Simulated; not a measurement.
# One shape, several levels: singlet [HO2]+

Wanted: a comparison of 3 runs (B3LYP/STO-3G, BHLYP/STO-3G, BCCD(T)/STO-3G) of singlet [HO2]+. 

Program for the calculation: unnamed code.

50 further runs of the same task are left out: 16 that didn't finish, 34 set aside as unsound or not needed.

### 1 The molecule

The species is [HO2]+ (3 atoms), meant as a singlet with charge +1. SMILES of the parent species: `[O]O`. Geometry: relaxed at PBE0-D4/def2-TZVP. That shape belongs to the parent species and isn't relaxed for this state.

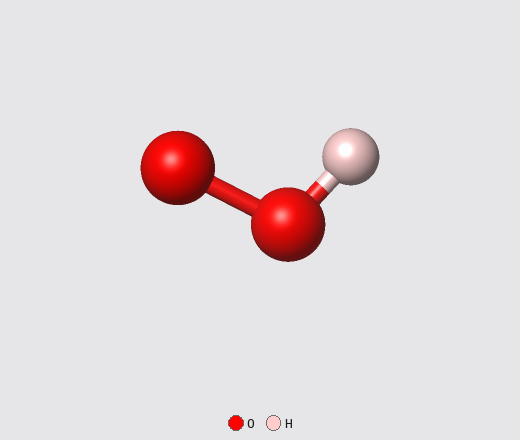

Viewed from a chosen angle; oxygen red, hydrogen pink.

### 2 A single-point energy at B3LYP/STO-3G (run 1)

The input, job.yaml:

```yaml
crystal:
  periodic: [false, false, false]
  atoms:
    - {symbol: O, position_ang: [-0.355150, 0.941950, -0.088650]}
    - {symbol: O, position_ang: [-0.244540, -0.359400, -0.172440]}
    - {symbol: H, position_ang: [0.599690, -0.582550, 0.261090]}
basis:
  gaussian:
    orbitals: STO-3G
total_charge: 1
hamiltonian:
  xc: {name: B3LYP}
accuracy: high
```

Run with:

```console
dft run job.yaml --threads 1 --pin off --max-ram 3480MiB --events-out events.jsonl --progress --plain --runs-dir runs
```

Log:

```text
Warning: RAYON_NUM_THREADS=1 ignored (pool sized by the plan → 1); use --threads N
Functional definition: B3LYP
  name "B3LYP"
  parameter a0 = 0.2
  parameter ax = 0.72
  parameter ac = 0.81
  exchange = (1 - a0 - ax)*slater_x + ax*b88_x + a0*exact_x
  correlation = (1 - ac)*vwn_rpa_c + ac*lyp_c
168 factors; integrals over basis functions are off by at most 3.9e-8 eV
mean field evaluation 1: about -4039.9744 eV, gradient 9.6e0 eV
mean field evaluation 2: about -4039.1193 eV, gradient 2.1e1 eV
mean field evaluation 4: about -4040.3251 eV, gradient 6.0e-1 eV
mean field evaluation 8: about -4040.3123 eV, gradient 4.7e-3 eV
mean field evaluation 16: about -4040.3123 eV, gradient 2.1e-8 eV
mean field -4040.31234464 eV, -148.4787400435 hartree, gradient 4.9e-8 eV, S^2 0.000000; 0 other end points of the search recorded, 0 dependent functions left out
reference -4040.31236109 eV, -148.4787406480 hartree; 8, 8 occupied and 3, 3 virtual orbitals, 168 factors
Total energy: -4040.31236109 eV, -148.4787406480 hartree
```

It took 0.42 s on 1 thread of Arm Neoverse V2, shared host.

### 3 A single-point energy at BHLYP/STO-3G (run 2)

The input, job.yaml:

```yaml
crystal:
  periodic: [false, false, false]
  atoms:
    - symbol: O
      position_ang: [-0.355150, 0.941950, -0.088650]
    - symbol: O
      position_ang: [-0.244540, -0.359400, -0.172440]
    - symbol: H
      position_ang: [0.599690, -0.582550, 0.261090]
basis:
  gaussian: {orbitals: STO-3G}
total_charge: 1
hamiltonian: {xc: {name: BHLYP}}
accuracy: high
```

Run with:

```console
dft run job.yaml --threads 1 --pin off --max-ram 3480MiB --events-out events.jsonl --progress --plain --runs-dir runs
```

Log:

```text
Warning: RAYON_NUM_THREADS=1 ignored (pool sized by the plan → 1); use --threads N
Functional definition: BHLYP
  name "BHLYP"
  parameter a = 0.5
  exchange = (1 - a)*b88_x + a*exact_x
  correlation = lyp_c
168 factors; integrals over basis functions are off by at most 3.9e-8 eV
mean field evaluation 1: about -4038.0988 eV, gradient 1.1e1 eV
mean field evaluation 2: about -4037.6959 eV, gradient 1.8e1 eV
mean field evaluation 4: about -4038.5400 eV, gradient 3.0e-1 eV
mean field evaluation 8: about -4038.5655 eV, gradient 2.6e-3 eV
mean field evaluation 16: about -4038.5655 eV, gradient 2.7e-8 eV
mean field -4038.56546479 eV, -148.4145433932 hartree, gradient 2.7e-8 eV, S^2 0.000000; 0 other end points of the search recorded, 0 dependent functions left out
reference -4038.56547604 eV, -148.4145438066 hartree; 8, 8 occupied and 3, 3 virtual orbitals, 168 factors
Total energy: -4038.56547604 eV, -148.4145438066 hartree
```

Wall time 0.4 s (1 thread of Arm Neoverse V2, shared host).

### 4 The energy at BCCD(T)/STO-3G (run 3)

The input, molecule.yaml:

```yaml
crystal:
  periodic: [false, false, false]
  atoms:
    - {symbol: O, position_ang: [-0.355150, 0.941950, -0.088650]}
    - {symbol: O, position_ang: [-0.244540, -0.359400, -0.172440]}
    - {symbol: H, position_ang: [0.599690, -0.582550, 0.261090]}
basis:
  gaussian: {orbitals: STO-3G}
magnetization: {spin_polarized: false, initial_magnetization: 0}
correlation: {method: bccd_t, frozen_orbitals: {H: 0, O: 1}}
scf: {omitted_lower_state_checks: [cluster_reference, increment]}
total_charge: 1
accuracy: high
```

Run with:

```console
dft run molecule.yaml --threads 1 --pin off --max-ram 3480MiB --events-out events.jsonl --progress --plain --runs-dir runs
```

Log, cut to the lines that bear on the results:

```text
Warning: RAYON_NUM_THREADS=1 ignored (pool sized by the plan → 1); use --threads N
Functional definition: HF
  name "HF"
[...]
168 factors; integrals over basis functions are off by at most 3.9e-8 eV
[...]
mean field -4022.09445846 eV, -147.8092450750 hartree, gradient 2.2e-8 eV, S^2 0.000000; 3 other end points of the search recorded, 0 dependent functions left out; unrestricted orbitals would lower it
2 core orbitals not correlated: weight in the atoms' cores, before any rotation towards them, 1.000 or more for the frozen orbitals, at most 0.000 for the correlated occupied ones
reference -4022.09445846 eV, -147.8092450750 hartree; 6, 6 occupied and 3, 3 virtual orbitals, 168 factors
second order -4.14043545 eV of doubles, -0.00000000 eV of singles
cycle   1  -4.07562333 eV  change    6.5e-2 eV  update   1.5e-1
[...]
cycle  27  -4.78091062 eV  change  -3.8e-10 eV  update  3.6e-10
perturbative correction -0.16782500 eV, -0.0061674550 hartree
Total energy: -4027.04319409 eV, -147.9911077548 hartree
Checks for a lower state left out: cluster_reference, increment
```

It took 0.18 s on 1 thread of Arm Neoverse V2, shared host.

### 5 The series

```csv
run,level,frozen core orbitals,energy (Eh),wall time
1,B3LYP/STO-3G,–,-148.478741,0.42 s
2,BHLYP/STO-3G,–,-148.414544,0.4 s
3,BCCD(T)/STO-3G,2,-147.991108,0.18 s
```

### 6 What came out

| quantity | value |
| --- | --- |
| run 3: total energy | -147.99111 Eh |
| run 3: correlation energy (2 core orbitals frozen) | -181.9 mEh |
| run 3: (T) correction | -6.17 mEh |

**Reading.** Totals of different functionals can't be ranked against each other. In run 3 the log says that unrestricted orbitals would lower the reference, so the values rest on an unstable closed-shell determinant (other closed-shell runs at this shape may share the fault). In runs 1, 2, 3 the basis is minimal, so the values are rough. All runs together took 1 s, the longest 0.42 s.
